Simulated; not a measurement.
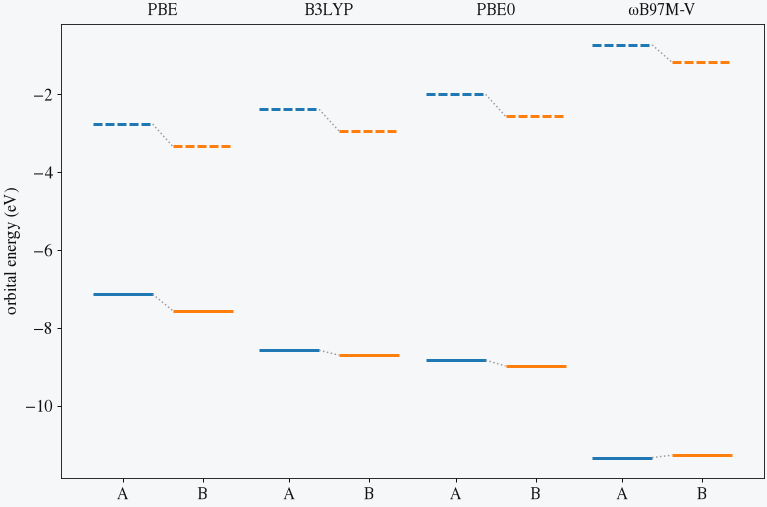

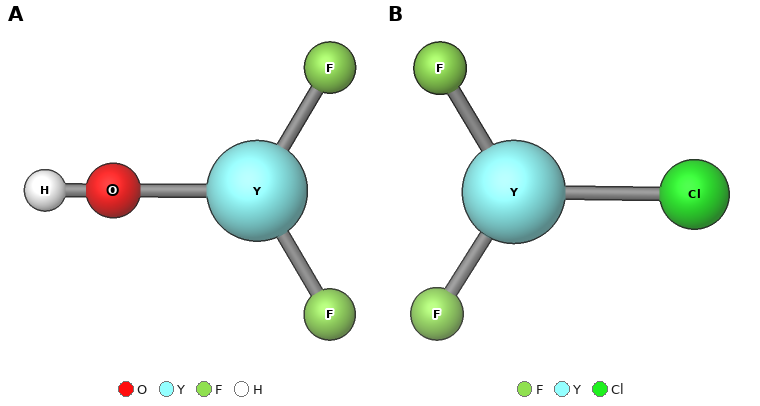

One change: A, YHOF₂ (SMILES [OH][Y]([F])[F]), becomes B, YClF₂ (SMILES [F][Y]([F])[Cl]). OH on Y is replaced by Cl. HOMO (solid) and LUMO (dashed) computed in def2-TZVPP at PBE0-D4/def2-TZVP geometries, both minima by their frequencies, gas phase.

What does the change do to HOMO and LUMO?

Answer. PBE: the HOMO falls by 0.42 eV, the LUMO falls by 0.57 eV, and the separation goes from 4.37 to 4.23 eV. B3LYP: the HOMO falls by 0.13 eV, the LUMO falls by 0.56 eV, and the separation goes from 6.20 to 5.76 eV. PBE0: the HOMO falls by 0.15 eV, the LUMO falls by 0.56 eV, and the separation goes from 6.83 to 6.42 eV. ωB97M-V: the HOMO rises by 0.06 eV, the LUMO falls by 0.45 eV, and the separation goes from 10.61 to 10.10 eV.

Do the functionals agree on the effect?

Answer. Not on every direction; the HOMO shift lies between −0.42 and 0.06 eV and the LUMO shift between −0.57 and −0.45 eV, while the separations themselves differ by up to 6.2 eV between functionals.

Caveats: core potentials past krypton.
